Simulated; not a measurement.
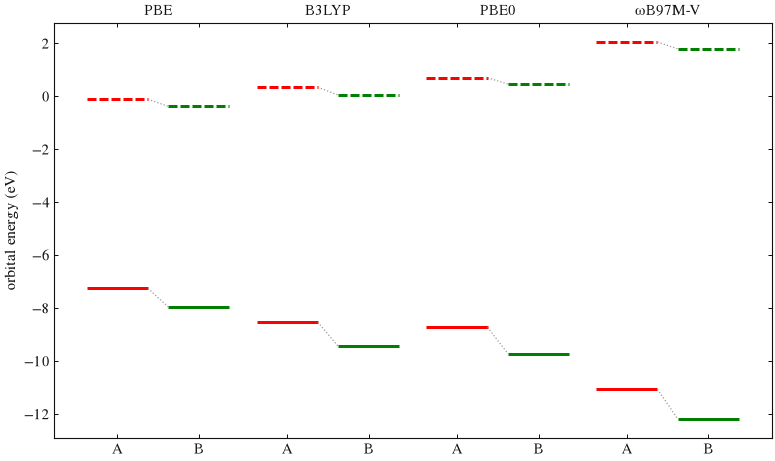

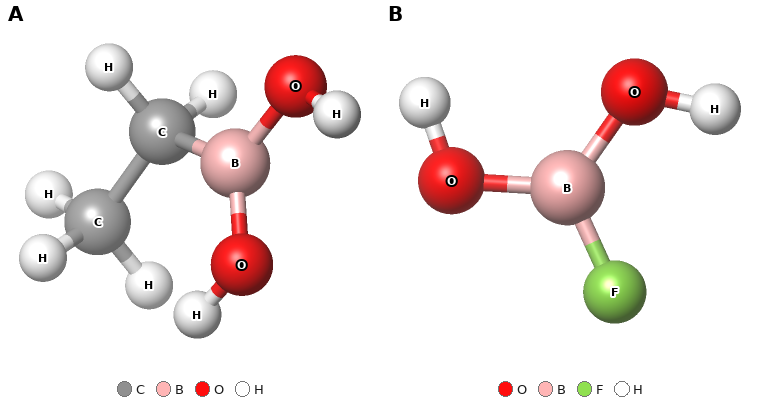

One change: A, C₂H₇BO₂ (SMILES CCB(O)O), becomes B, BH₂O₂F (SMILES OB(O)F). C₂H₅ on B is replaced by F. HOMO (solid) and LUMO (dashed) computed in def2-TZVPP at PBE0-D4/def2-TZVP geometries, both minima by their frequencies, gas phase. Empty levels above zero depend strongly on the basis.

What does the change do to HOMO and LUMO?

PBE: the HOMO falls by 0.70 eV, the LUMO falls by 0.27 eV, and the separation goes from 7.14 to 7.57 eV. B3LYP: the HOMO falls by 0.91 eV, the LUMO falls by 0.29 eV, and the separation goes from 8.87 to 9.49 eV. PBE0: the HOMO falls by 1.00 eV, the LUMO falls by 0.24 eV, and the separation goes from 9.43 to 10.18 eV. ωB97M-V: the HOMO falls by 1.13 eV, the LUMO falls by 0.26 eV, and the separation goes from 13.11 to 13.98 eV.

Do the functionals agree on the effect?

They agree on the direction for both levels; the HOMO shift lies between −1.13 and −0.70 eV and the LUMO shift between −0.29 and −0.24 eV, while the separations themselves differ by up to 6.4 eV between functionals.

Caveats: one conformer of each flexible molecule.
